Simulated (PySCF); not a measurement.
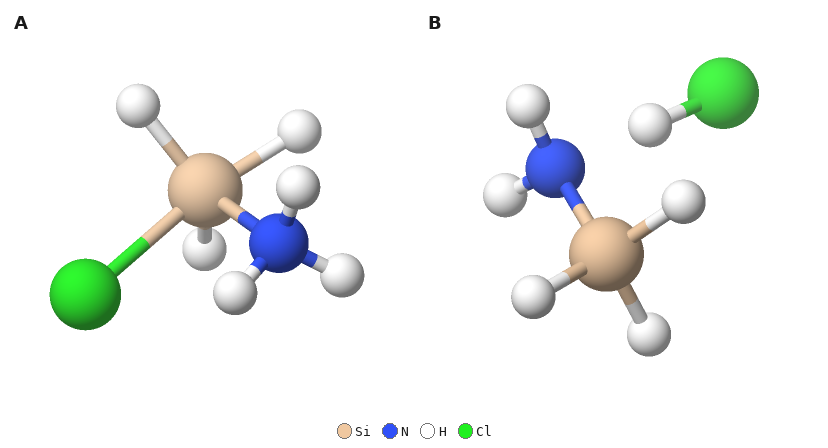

2 stationary structures of one formula. Geometries: PBE0-D4/def2-TZVP. Electronic energies: RHF-MP2 (frozen core)/def2-QZVPP (PySCF 2.14.0), without zero-point energy. Each is one conformer, not always the lowest.

> Rank them by energy, lowest first.

B is lowest; A lies 5.5 kcal/mol above it.

Give E(B) − E(A) in kcal/mol at these levels too: RHF-CCSD(T) (frozen core)/def2-SVP; RHF-MP2 (frozen core)/def2-QZVPP; SPW92 (LDA)/def2-TZVPP; RHF-CCSD(T) (frozen core)/def2-TZVPP; PBE-D4/def2-SVP; PBE0-D4/def2-SVP; RHF/STO-3G; PBE0-D4/def2-TZVP.

```json
{"level": "RHF-CCSD(T) (frozen core)/def2-SVP", "E(B) − E(A) (kcal/mol)": "−10.6"}
{"level": "RHF-MP2 (frozen core)/def2-QZVPP", "E(B) − E(A) (kcal/mol)": "−5.5"}
{"level": "SPW92 (LDA)/def2-TZVPP", "E(B) − E(A) (kcal/mol)": "−2.7"}
{"level": "RHF-CCSD(T) (frozen core)/def2-TZVPP", "E(B) − E(A) (kcal/mol)": "−7.0"}
{"level": "PBE-D4/def2-SVP", "E(B) − E(A) (kcal/mol)": "−6.2"}
{"level": "PBE0-D4/def2-SVP", "E(B) − E(A) (kcal/mol)": "−5.7"}
{"level": "RHF/STO-3G", "E(B) − E(A) (kcal/mol)": "−12.2"}
{"level": "PBE0-D4/def2-TZVP", "E(B) − E(A) (kcal/mol)": "−4.6"}
```

Time and hardware: 16 timed runs behind this (inputs of 9 atoms) took 0.8 s to 5.5 min of wall time each (median 6.1 s), on 4 threads of Arm Neoverse V1. Of these: PBE0-D4/def2-SVP (2 runs), 3.6 to 3.7 s each; CCSD(T)/def2-TZVPP (2 runs), 5.4 to 5.5 min each. Each time covers all that its run computed. The hosts were shared, so the times are rough.
